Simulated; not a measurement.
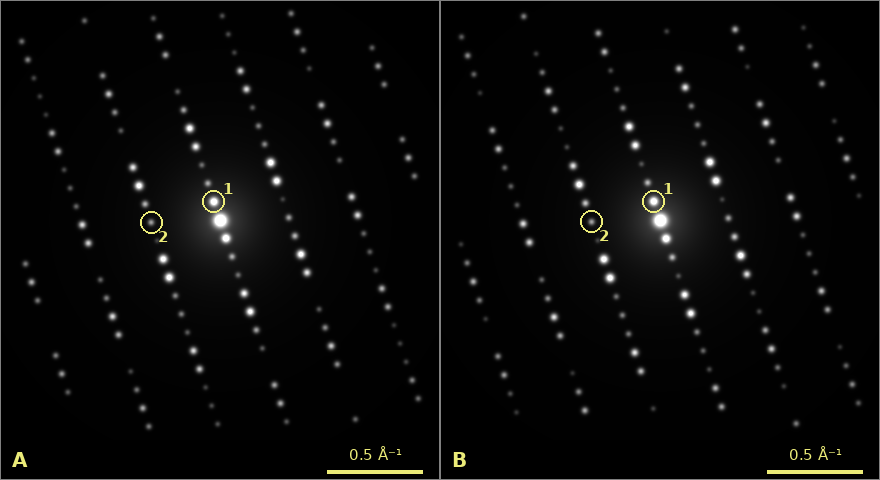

Kinematic electron diffraction patterns (300 kV, B = 0.5 Å², same scale) along [010] of the run's own cell, for the start and the end of one relaxation of ReSb2 with DFT PBE, scalar-relativistic, plane waves, PAW. k mesh 12×12×4. The start is a generated model structure, and the relaxation ends in the nearest stationary point of its symmetry, not necessarily the ground state. Spot 1 is 0 0 -1 and spot 2 is -1 0 -1 in both.

Start structure:

```
Re Sb
1.0
     3.31464    0.00000    0.00000
    -1.65732    2.87057    0.00000
     0.00000    0.00000    9.56369
Re Sb
1 2
Direct
  0.00000 0.00000 0.00000
  0.33333 0.66667 0.21127
  0.66667 0.33333 0.78873
```

Q: Which pattern belongs to the start structure, and which to the relaxed one?

A: B is the start: its cell gives d(1) = 9.564 Å, d(2) = 2.749 Å and an angle of 73.3°. A is the relaxed structure, with d(1) = 9.742 Å (+1.9 %), d(2) = 2.730 Å (-0.7 %) and 73.7°.

Q: Name reflections whose intensity changes strongly on relaxation.

A: 0 0 6 goes from 5 to 10 % of the strongest spot; 1 0 7 goes from 11 to 6 % of the strongest spot.

Q: What did the relaxation do to the structure and the energy?

A: The volume changed by +0.0 % to 30.33 Å³ an atom; with the mean shift removed, the atoms moved by up to 0.06 Å relative to the cell; the space group stayed P-3m1 (No. 164); the free energy fell by 6.1 meV an atom. Relaxed cell: a = 3.284 Å, b = 3.284 Å, c = 9.742 Å, α = 90.00°, β = 90.00°, γ = 120.00°.

Cost: the PBE fixed-volume relaxation behind this (3 atoms in its input) took 26 s of wall time on 2 threads of Arm Neoverse V2, with a peak memory of 0.46 GiB. The command was `dft run input.yaml --threads 2 --pin off --max-ram 2662MiB --backend cpu --events-out ev --progress --plain --runs-dir out`. The host was shared with other jobs. The program was a development build.
